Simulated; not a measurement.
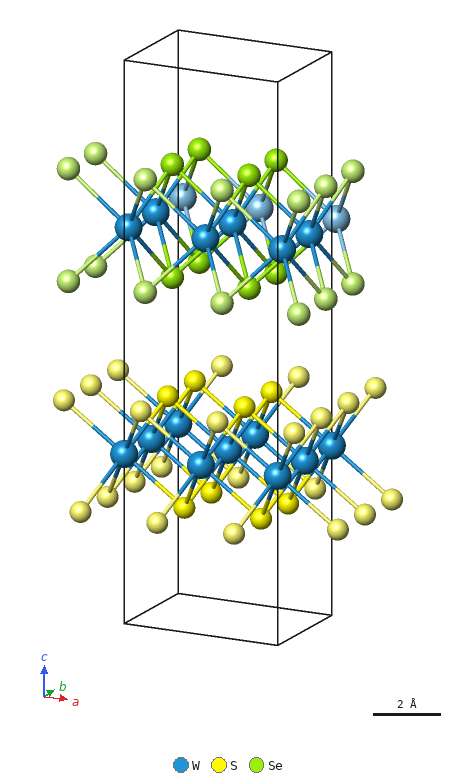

**Figure 1.** The input geometry (ball-and-stick view of the 2 × 2 repeat of the cell, with the vacuum cut short, seen slightly off an axis; neighbours outside the cell are drawn fainter). An atom can appear more than once, as a periodic image.

# Geometry relaxation, with input and output: WSeS (part 1 of 3)

WSeS (slab, 6 atoms in the cell), computed with DFT PBE+D3(BJ), scalar-relativistic, plane waves, PAW, PAW set soft_1, no spin polarisation.

The input holds or restrains some coordinates. Forces given for the steps count only the free coordinates.

Input:
```yaml
crystal:
  lattice:
    - [3.2272146421, 0.0, 0.0]
    - [-1.613607321, 2.7948498636, 0.0]
    - [0.0, 0.0, 24.0544431946]
  atoms:
    - { symbol: W, position: [0.0, 0.0, 0.2519680482] }
    - { symbol: S, position: [0.3333333333, 0.6666666667, 0.3166480395] }
    - { symbol: S, position: [0.6666666667, 0.3333333333, 0.1870756252] }
    - { symbol: W, position: [0.0, 0.1666666667, 0.5341658657] }
    - { symbol: Se, position: [0.3333333333, 0.8333333333, 0.6051227678] }
    - { symbol: Se, position: [0.3333333333, 0.8333333333, 0.4632646419] }
basis:
  ecutwfc: 420
kpoints:
  mp_grid: { grid: [12, 12, 1] }
hamiltonian:
  xc: pbe
  pseudopotentials: { kind: paw, paw: { folder: soft_1 } }
  dispersion: d3bj
scf:
  occupations: { method: gaussian, width: 0.1 }
output:
  forces: true
  eigenvalues: true
relax:
  adjacent_minimum: "off"
  f_tol: 0.003
  max_steps: 20
  constraints: [{ site: 2 }, { sites: [0, 1, 3, 4, 5], fix: xy }]
efield:
  axis: 3
  dipole_correction: true
  ramp_width: 0.04
```

Command:
```bash
dft run input.yaml --threads 1 --pin off --max-ram 3072MiB --backend cpu --events-out ev --progress --plain --runs-dir out
```

Output:
```
Engine: dft, aarch64-unknown-linux-gnu
Pseudopotentials: kind: paw
Pseudopotential: W, paw, valence charge 14, recommended cutoff 420 eV (normal), [file]
Pseudopotential: S, paw, valence charge 6, recommended cutoff 420 eV (normal), [file]
Pseudopotential: Se, paw, valence charge 16, recommended cutoff 420 eV (normal), [file]
Functional definition: PBE
  parameter kappa = 0.804
  parameter beta = 0.06672455060314922
  exchange = pbe_x(kappa = kappa, mu = beta*pi^2/3)
  correlation = pbe_c(beta = beta)
Crystal: 6 atoms, lattice volume = 216.961 Å³
Basis set: ecut = 420 eV, 4317 PW (Γ), exchange–correlation on 48×48×324 points (8 copies of the dense FFT grid, shifted against one another)
Bands: 44, of which v1, the nominal top of the filled ones, is band 36 counted from 1 (35 counted from 0)
Symmetry: 1 space group operations
Space group: P1 (ITA 1), of the structure as read, at distance tolerance 6.0e-5 Å
k-points: 74 of 144 (time reversal used)
Non-local potential: W, projectors of the file, l = 0: 3, l = 1: 2, l = 2: 2, l = 3: 1
Non-local potential: S, projectors of the file, l = 0: 2, l = 1: 2, l = 2: 1
Non-local potential: Se, projectors of the file, l = 0: 2, l = 1: 2, l = 2: 3, l = 3: 1
PAW form: soft (Blöchl's): semilocal exchange-correlation on the pseudo side does not see the compensation charge
PAW one-centre angular grid: W, 590 points (default); XC on 64 Gauss nodes
PAW one-centre angular grid: S, 110 points (default); XC on 64 Gauss nodes
PAW one-centre angular grid: Se, 590 points (default); XC on 64 Gauss nodes
Initial wavefunctions: pseudopotential atomic-orbital guess
Functional: x = pbe(κ = 0.804, μ = 0.2195149727645171), c = pbe(β = 0.06672455060314922)
SCF iter   1: F=—  HF=-33520.278731 eV  |F-HF|=—  |Δ(HF+E_count)|=         —  Δρ=3.02e-2  dr2=2.88e0  ethr=3.10e-3  p=0.000 e·Å  D=2.91e-7 V/Å  ΔV_dip=-0.00 eV  dr2_dipole=7.73e-6  V_vac-E_F(+/−)=5.80/5.80 eV  ⟨swp⟩=9.9  Hψ=15900  notcnv=0  defer=1
efield: sawtooth ramp at fractional position 0.8761 (placed from the atoms, in the widest stretch of the axis that holds none; the zero of the levels goes with the place), width 0.0400; the density the first Hamiltonian is built on has a dipole p = 0.000 e·Å; the dipole correction subtracts the counter field D = 2.91e-7 V/Å, which shifts the + side's vacuum level by -0.00 eV against the − side's; the planar-averaged density in the ramp window peaks in size at 6.6e-7 e/Å³
preconditioner: auto → LDOS  [metal: Δε(μ)=0.094 eV  Ē_g=8.696 eV  σ=0.100 eV  W_gap=0.48  n_scr=34 (ndim 8)  ℏωp=15.1 eV  f_vac=0.447  D(μ)=2.27/eV (n_scr^D=10)  β→1.0]
SCF iter   2: F=—  HF=-33521.327691 eV  |F-HF|=—  |Δ(HF+E_count)|=    1.05e0  Δρ=3.16e-2  dr2=2.62e1  ethr=3.10e-3  p=0.122 e·Å  D=1.01e-1 V/Å  ΔV_dip=-2.44 eV  dr2_dipole=3.28e0  V_vac-E_F(+/−)=1.88/4.32 eV  ⟨swp⟩=5.0  Hψ=9131  notcnv=0  defer=193  recentre
SCF iter   3: F=—  HF=-33519.632134 eV  |F-HF|=—  |Δ(HF+E_count)|=    1.70e0  Δρ=1.39e-2  dr2=6.25e-1  ethr=3.10e-3  p=0.005 e·Å  D=4.04e-3 V/Å  ΔV_dip=-0.10 eV  dr2_dipole=1.89e-4  V_vac-E_F(+/−)=5.17/5.26 eV  ⟨swp⟩=5.2  Hψ=8540  notcnv=0  defer=193
SCF iter   4: F=—  HF=-33519.569240 eV  |F-HF|=—  |Δ(HF+E_count)|=   6.29e-2  Δρ=5.64e-3  dr2=4.60e-1  ethr=8.68e-4  p=0.055 e·Å  D=4.56e-2 V/Å  ΔV_dip=-1.10 eV  dr2_dipole=1.14e-1  V_vac-E_F(+/−)=3.88/4.97 eV  ⟨swp⟩=3.0  Hψ=4837  notcnv=0  defer=174
SCF iter   5: F=—  HF=-33519.606702 eV  |F-HF|=—  |Δ(HF+E_count)|=   3.75e-2  Δρ=6.27e-3  dr2=9.16e-1  ethr=6.39e-4  p=-0.035 e·Å  D=-2.93e-2 V/Å  ΔV_dip=0.70 eV  dr2_dipole=1.82e-1  V_vac-E_F(+/−)=5.63/4.92 eV  ⟨swp⟩=3.8  Hψ=5221  notcnv=0  defer=161
SCF iter   6: F=—  HF=-33519.515835 eV  |F-HF|=—  |Δ(HF+E_count)|=   9.09e-2  Δρ=2.05e-3  dr2=4.34e-2  ethr=6.39e-4  p=0.003 e·Å  D=2.62e-3 V/Å  ΔV_dip=-0.06 eV  dr2_dipole=4.05e-3  V_vac-E_F(+/−)=4.83/4.89 eV  ⟨swp⟩=2.4  Hψ=4441  notcnv=0  defer=168
SCF iter   7: F=—  HF=-33519.511676 eV  |F-HF|=—  |Δ(HF+E_count)|=   4.16e-3  Δρ=7.23e-4  dr2=3.33e-3  ethr=6.03e-5  p=0.013 e·Å  D=1.09e-2 V/Å  ΔV_dip=-0.26 eV  dr2_dipole=6.75e-5  V_vac-E_F(+/−)=4.62/4.88 eV  ⟨swp⟩=2.0  Hψ=4221  notcnv=0  defer=170
SCF iter   8: F=—  HF=-33519.511279 eV  |F-HF|=—  |Δ(HF+E_count)|=   3.97e-4  Δρ=2.80e-4  dr2=9.50e-4  ethr=4.63e-6  p=0.012 e·Å  D=1.02e-2 V/Å  ΔV_dip=-0.25 eV  dr2_dipole=2.03e-4  V_vac-E_F(+/−)=4.64/4.89 eV  ⟨swp⟩=2.2  Hψ=4341  notcnv=0  defer=170
SCF iter   9: F=—  HF=-33519.511227 eV  |F-HF|=—  |Δ(HF+E_count)|=   5.19e-5  Δρ=1.44e-4  dr2=4.86e-4  ethr=1.32e-6  p=0.012 e·Å  D=1.03e-2 V/Å  ΔV_dip=-0.25 eV  dr2_dipole=2.49e-4  V_vac-E_F(+/−)=4.64/4.89 eV  ⟨swp⟩=2.0  Hψ=3435  notcnv=0  defer=170
SCF iter  10: F=—  HF=-33519.511135 eV  |F-HF|=—  |Δ(HF+E_count)|=   9.23e-5  Δρ=1.11e-4  dr2=1.39e-4  ethr=6.75e-7  p=0.011 e·Å  D=9.00e-3 V/Å  ΔV_dip=-0.22 eV  dr2_dipole=8.41e-5  V_vac-E_F(+/−)=4.68/4.90 eV  ⟨swp⟩=2.0  Hψ=3950  notcnv=0  defer=170
SCF iter  11: F=—  HF=-33519.511084 eV  |F-HF|=—  |Δ(HF+E_count)|=   5.11e-5  Δρ=3.40e-5  dr2=6.73e-6  ethr=1.93e-7  p=0.009 e·Å  D=7.76e-3 V/Å  ΔV_dip=-0.19 eV  dr2_dipole=2.03e-6  V_vac-E_F(+/−)=4.71/4.89 eV  ⟨swp⟩=2.0  Hψ=3790  notcnv=0  defer=170
SCF iter  12: F=—  HF=-33519.511083 eV  |F-HF|=—  |Δ(HF+E_count)|=   4.08e-7  Δρ=1.00e-5  dr2=8.00e-7  ethr=9.34e-9  p=0.009 e·Å  D=7.56e-3 V/Å  ΔV_dip=-0.18 eV  dr2_dipole=7.90e-8  V_vac-E_F(+/−)=4.71/4.89 eV  ⟨swp⟩=2.1  Hψ=4325  notcnv=0  defer=170
iter 13 did not close the SCF: its close was put off until two iterations running show no level that it waits for move by more than its bar (scf_convergence_deferred on its scf_iter line)
SCF iter  13: F=-33519.511083 eV  HF=-33519.511083 eV  |F-HF|=1.52e-7  |Δ(HF+E_count)|=   1.81e-7  Δρ=3.38e-6  dr2=1.91e-7  ethr=3.13e-10  p=0.009 e·Å  D=7.51e-3 V/Å  ΔV_dip=-0.18 eV  dr2_dipole=2.27e-9  V_vac-E_F(+/−)=4.71/4.89 eV  ⟨swp⟩=14.6  Hψ=15676  notcnv=0
iter 14 did not close the SCF: its close was put off until two iterations running show no level that it waits for move by more than its bar (scf_convergence_deferred on its scf_iter line)
SCF iter  14: F=-33519.511083 eV  HF=-33519.511083 eV  |F-HF|=2.30e-8  |Δ(HF+E_count)|=  5.31e-10  Δρ=1.61e-6  dr2=3.16e-8  ethr=2.65e-10  p=0.009 e·Å  D=7.51e-3 V/Å  ΔV_dip=-0.18 eV  dr2_dipole=3.24e-9  V_vac-E_F(+/−)=4.71/4.89 eV  ⟨swp⟩=3.0  Hψ=11261  notcnv=0
SCF iter  15: F=-33519.511083 eV  HF=-33519.511083 eV  |F-HF|=4.04e-9  |Δ(HF+E_count)|=   5.23e-9  Δρ=7.52e-7  dr2=5.73e-9  ethr=4.39e-11  p=0.009 e·Å  D=7.51e-3 V/Å  ΔV_dip=-0.18 eV  dr2_dipole=1.66e-10  V_vac-E_F(+/−)=4.71/4.89 eV  ⟨swp⟩=2.1  Hψ=9918  notcnv=0
SCF 1 converged in 15 iterations: F = -33519.511083 eV  dr2 = 5.73e-9
  greatest PAW one-centre occupation: 1.000 electrons in one spin orbital (limit 2), on the Se atom at site 5 (counted from 0), in its partial waves of l = 2
relax step   1: F+E_penalty+E_count = -33519.51108348 eV  Δ(F+E_penalty+E_count) = +0.000e0 eV  max|allowed force component| = 3.262e-2 eV/Å  Δτ_max = 0.0000 Å  (15 SCF iters, dr2 threshold 2.25e-7 eV, accepted)
Initial density: handed on by an earlier stage of this run
Initial wavefunctions: those handed on with the density
iter 1 solved again at ethr=8.86e-5 eV; its pass at ethr=3.10e-3 eV (dr2=6.38e-2 eV) is discarded
SCF iter   1: F=—  HF=-33519.520077 eV  |F-HF|=—  |Δ(HF+E_count)|=         —  Δρ=5.78e-3  dr2=6.42e-2  ethr=8.86e-5  p=0.009 e·Å  D=7.51e-3 V/Å  ΔV_dip=-0.18 eV  dr2_dipole=5.49e-3  V_vac-E_F(+/−)=4.71/4.89 eV  ⟨swp⟩=1.4  Hψ=12472  notcnv=0  defer=104
efield: sawtooth ramp at fractional position 0.8761 (handed on by an earlier solve), width 0.0400; the density the first Hamiltonian is built on has a dipole p = 0.009 e·Å; the dipole correction subtracts the counter field D = 7.51e-3 V/Å, which shifts the + side's vacuum level by -0.18 eV against the − side's; the planar-averaged density in the ramp window peaks in size at 4.0e-6 e/Å³
preconditioner: auto → LDOS  [metal: Δε(μ)=0.020 eV  Ē_g=8.431 eV  σ=0.100 eV  W_gap=0.11  n_scr=34 (ndim 8)  ℏωp=15.1 eV  f_vac=0.464  D(μ)=2.65/eV (n_scr^D=10)  β→1.0]
SCF iter   2: F=—  HF=-33519.638051 eV  |F-HF|=—  |Δ(HF+E_count)|=   1.18e-1  Δρ=6.66e-3  dr2=1.20e0  ethr=8.86e-5  p=0.061 e·Å  D=5.09e-2 V/Å  ΔV_dip=-1.22 eV  dr2_dipole=2.58e-1  V_vac-E_F(+/−)=3.67/4.89 eV  ⟨swp⟩=3.4  Hψ=6281  notcnv=0  defer=113  recentre
SCF iter   3: F=—  HF=-33519.521435 eV  |F-HF|=—  |Δ(HF+E_count)|=   1.17e-1  Δρ=4.20e-3  dr2=9.65e-2  ethr=8.86e-5  p=-0.000 e·Å  D=-2.87e-4 V/Å  ΔV_dip=0.01 eV  dr2_dipole=1.72e-2  V_vac-E_F(+/−)=4.90/4.89 eV  ⟨swp⟩=3.0  Hψ=6384  notcnv=0  defer=132
SCF iter   4: F=—  HF=-33519.512473 eV  |F-HF|=—  |Δ(HF+E_count)|=   8.96e-3  Δρ=2.46e-3  dr2=7.61e-3  ethr=8.86e-5  p=0.014 e·Å  D=1.13e-2 V/Å  ΔV_dip=-0.27 eV  dr2_dipole=5.63e-7  V_vac-E_F(+/−)=4.62/4.89 eV  ⟨swp⟩=2.0  Hψ=4017  notcnv=0  defer=132
SCF iter   5: F=—  HF=-33519.512107 eV  |F-HF|=—  |Δ(HF+E_count)|=   3.66e-4  Δρ=5.69e-4  dr2=2.85e-4  ethr=1.06e-5  p=0.010 e·Å  D=8.45e-3 V/Å  ΔV_dip=-0.20 eV  dr2_dipole=5.92e-6  V_vac-E_F(+/−)=4.69/4.89 eV  ⟨swp⟩=2.0  Hψ=4660  notcnv=0  defer=132
SCF iter   6: F=—  HF=-33519.512125 eV  |F-HF|=—  |Δ(HF+E_count)|=   1.86e-5  Δρ=9.04e-5  dr2=1.70e-5  ethr=3.96e-7  p=0.011 e·Å  D=8.85e-3 V/Å  ΔV_dip=-0.21 eV  dr2_dipole=1.50e-6  V_vac-E_F(+/−)=4.68/4.89 eV  ⟨swp⟩=2.2  Hψ=4693  notcnv=0  defer=132
SCF iter   7: F=—  HF=-33519.512103 eV  |F-HF|=—  |Δ(HF+E_count)|=   2.25e-5  Δρ=3.58e-5  dr2=1.47e-6  ethr=2.36e-8  p=0.010 e·Å  D=8.74e-3 V/Å  ΔV_dip=-0.21 eV  dr2_dipole=2.67e-7  V_vac-E_F(+/−)=4.68/4.89 eV  ⟨swp⟩=2.1  Hψ=4710  notcnv=0  defer=145
SCF iter   8: F=—  HF=-33519.512103 eV  |F-HF|=—  |Δ(HF+E_count)|=   8.05e-8  Δρ=1.22e-5  dr2=3.84e-7  ethr=2.04e-9  p=0.011 e·Å  D=8.79e-3 V/Å  ΔV_dip=-0.21 eV  dr2_dipole=1.48e-7  V_vac-E_F(+/−)=4.68/4.89 eV  ⟨swp⟩=2.0  Hψ=4301  notcnv=0  defer=145
SCF iter   9: F=-33519.512103 eV  HF=-33519.512103 eV  |F-HF|=6.18e-8  |Δ(HF+E_count)|=   1.67e-9  Δρ=1.85e-6  dr2=4.50e-8  ethr=9.24e-11  p=0.011 e·Å  D=8.82e-3 V/Å  ΔV_dip=-0.21 eV  dr2_dipole=3.18e-8  V_vac-E_F(+/−)=4.68/4.89 eV  ⟨swp⟩=11.0  Hψ=16306  notcnv=0
SCF 2 converged in 9 iterations: F = -33519.512103 eV  dr2 = 4.50e-8
relax step   2: F+E_penalty+E_count = -33519.51210277 eV  Δ(F+E_penalty+E_count) = -1.019e-3 eV  max|allowed force component| = 7.140e-2 eV/Å  Δτ_max = 0.1174 Å  (9 SCF iters, dr2 threshold 6.65e-8 eV, accepted)
SCF iter   1: F=—  HF=-33519.513536 eV  |F-HF|=—  |Δ(HF+E_count)|=         —  Δρ=1.83e-3  dr2=6.29e-3  ethr=8.79e-5  p=0.011 e·Å  D=8.81e-3 V/Å  ΔV_dip=-0.21 eV  dr2_dipole=4.97e-4  V_vac-E_F(+/−)=4.68/4.90 eV  ⟨swp⟩=2.9  Hψ=6827  notcnv=0  defer=165
efield: sawtooth ramp at fractional position 0.8761 (handed on by an earlier solve), width 0.0400; the density the first Hamiltonian is built on has a dipole p = 0.011 e·Å; the dipole correction subtracts the counter field D = 8.81e-3 V/Å, which shifts the + side's vacuum level by -0.21 eV against the − side's; the planar-averaged density in the ramp window peaks in size at 5.2e-6 e/Å³
preconditioner: auto → LDOS  [metal: Δε(μ)=0.003 eV  Ē_g=8.437 eV  σ=0.100 eV  W_gap=0.02  n_scr=34 (ndim 8)  ℏωp=15.1 eV  f_vac=0.465  D(μ)=2.63/eV (n_scr^D=10)  β→1.0]
SCF iter   2: F=—  HF=-33519.525890 eV  |F-HF|=—  |Δ(HF+E_count)|=   1.24e-2  Δρ=2.18e-3  dr2=1.27e-1  ethr=8.73e-6  p=-0.007 e·Å  D=-5.73e-3 V/Å  ΔV_dip=0.14 eV  dr2_dipole=2.78e-2  V_vac-E_F(+/−)=5.03/4.89 eV  ⟨swp⟩=2.9  Hψ=5734  notcnv=0  defer=156
SCF iter   3: F=—  HF=-33519.518268 eV  |F-HF|=—  |Δ(HF+E_count)|=   7.62e-3  Δρ=1.49e-3  dr2=5.11e-2  ethr=8.73e-6  p=0.022 e·Å  D=1.81e-2 V/Å  ΔV_dip=-0.44 eV  dr2_dipole=1.02e-2  V_vac-E_F(+/−)=4.46/4.89 eV  ⟨swp⟩=3.1  Hψ=6465  notcnv=0  defer=156
SCF iter   4: F=—  HF=-33519.513321 eV  |F-HF|=—  |Δ(HF+E_count)|=   4.95e-3  Δρ=5.24e-4  dr2=6.22e-3  ethr=8.73e-6  p=0.013 e·Å  D=1.12e-2 V/Å  ΔV_dip=-0.27 eV  dr2_dipole=1.27e-3  V_vac-E_F(+/−)=4.62/4.89 eV  ⟨swp⟩=2.0  Hψ=4044  notcnv=0  defer=156
SCF iter   5: F=—  HF=-33519.512657 eV  |F-HF|=—  |Δ(HF+E_count)|=   6.65e-4  Δρ=1.29e-4  dr2=1.75e-4  ethr=8.64e-6  p=0.011 e·Å  D=8.89e-3 V/Å  ΔV_dip=-0.21 eV  dr2_dipole=2.66e-5  V_vac-E_F(+/−)=4.68/4.89 eV  ⟨swp⟩=2.0  Hψ=3521  notcnv=0  defer=156
SCF iter   6: F=—  HF=-33519.512633 eV  |F-HF|=—  |Δ(HF+E_count)|=   2.35e-5  Δρ=1.73e-5  dr2=1.30e-6  ethr=2.43e-7  p=0.010 e·Å  D=8.48e-3 V/Å  ΔV_dip=-0.20 eV  dr2_dipole=7.82e-8  V_vac-E_F(+/−)=4.69/4.89 eV  ⟨swp⟩=2.0  Hψ=4164  notcnv=0  defer=157
iter 7 did not close the SCF: its close was put off until two iterations running show no level that it waits for move by more than its bar (scf_convergence_deferred on its scf_iter line)
SCF iter   7: F=-33519.512633 eV  HF=-33519.512633 eV  |F-HF|=7.05e-8  |Δ(HF+E_count)|=   2.04e-7  Δρ=5.53e-6  dr2=1.09e-7  ethr=4.43e-10  p=0.010 e·Å  D=8.41e-3 V/Å  ΔV_dip=-0.20 eV  dr2_dipole=8.05e-9  V_vac-E_F(+/−)=4.69/4.89 eV  ⟨swp⟩=13.1  Hψ=17724  notcnv=0
iter 8 did not close the SCF: its close was put off until two iterations running show no level that it waits for move by more than its bar (scf_convergence_deferred on its scf_iter line)
SCF iter   8: F=-33519.512633 eV  HF=-33519.512633 eV  |F-HF|=1.48e-8  |Δ(HF+E_count)|=   5.30e-9  Δρ=2.07e-6  dr2=2.46e-8  ethr=1.52e-10  p=0.010 e·Å  D=8.42e-3 V/Å  ΔV_dip=-0.20 eV  dr2_dipole=4.69e-9  V_vac-E_F(+/−)=4.69/4.89 eV  ⟨swp⟩=2.6  Hψ=10572  notcnv=0
SCF iter   9: F=-33519.512633 eV  HF=-33519.512633 eV  |F-HF|=5.29e-9  |Δ(HF+E_count)|=   6.48e-9  Δρ=8.31e-7  dr2=6.41e-9  ethr=3.42e-11  p=0.010 e·Å  D=8.42e-3 V/Å  ΔV_dip=-0.20 eV  dr2_dipole=2.23e-9  V_vac-E_F(+/−)=4.69/4.89 eV  ⟨swp⟩=2.3  Hψ=9242  notcnv=0
SCF 3 converged in 9 iterations: F = -33519.512633 eV  dr2 = 6.41e-9
relax step   3: F+E_penalty+E_count = -33519.51263291 eV  Δ(F+E_penalty+E_count) = -5.301e-4 eV  max|allowed force component| = 1.164e-2 eV/Å  Δτ_max = 0.0386 Å  (9 SCF iters, dr2 threshold 3.19e-7 eV, accepted)
```

Timing: the PBE+D3(BJ) relaxation behind this (6 atoms in its input) needed 7.8 min on one thread of Arm Neoverse V1, with a peak memory of 0.76 GiB. The host was shared, and the program was a development build.
